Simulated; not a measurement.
```xyz
4
Lattice="3.4872 0.0000 0.0000 -1.7436 3.0200 0.0000 0.0000 0.0000 11.3329" Properties=species:S:1:pos:R:3 pbc="T T T"
Cm    0.0000    0.0000    0.0000
Cm    0.0000    0.0000    5.6664
Cm    0.0000    2.0133    2.8332
Cm    1.7436    1.0066    8.4997
```

Space group P6₃/mmc; started from the dhcp prototype; the SCF solution may not be the lowest one; no Hubbard U on the f states.

Method: DFT PBE, spin-orbit coupling, plane waves, PAW.

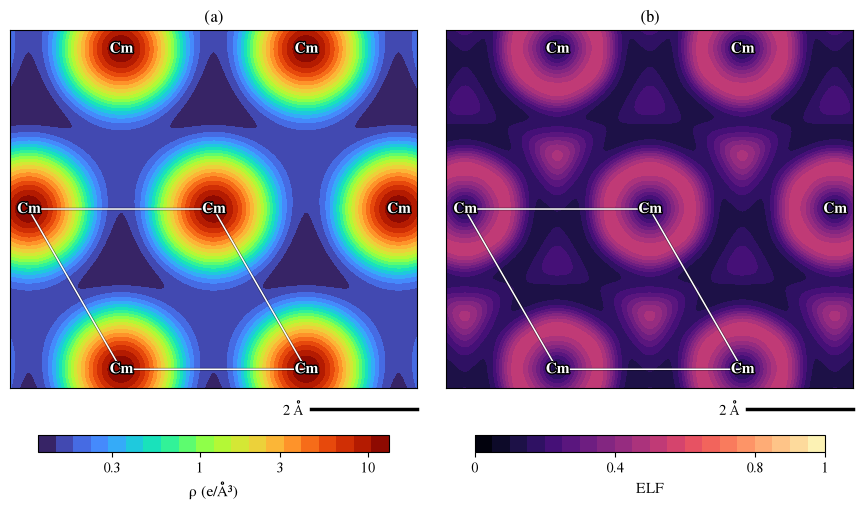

Cm. (a) valence charge density (pseudo); (b) electron localisation function on the (001) plane of the calculation cell.

Question: Interpret the plot.

Answer: The plane passes through Cm nuclei. Cm–Cm (3.49 Å): ρ at the midpoint is about 0.14 e/Å³; the ELF is about 0.15 at the midpoint; no localised pair shows between them. Between the atoms the lowest density in this plane is 0.11 e/Å³. The features right at Cm lie inside the PAW spheres, where the map follows smoothed inner orbitals and isn't to be read closely.

A run of the calculation behind this (4 atoms in its input, 2 SCF iterations) took 2.8 min on 8 threads of Intel Xeon Platinum 8259CL (Skylake/Cascade Lake), with a peak memory of 4.6 GiB. The host was shared, so the time is rough. The program was a development build.
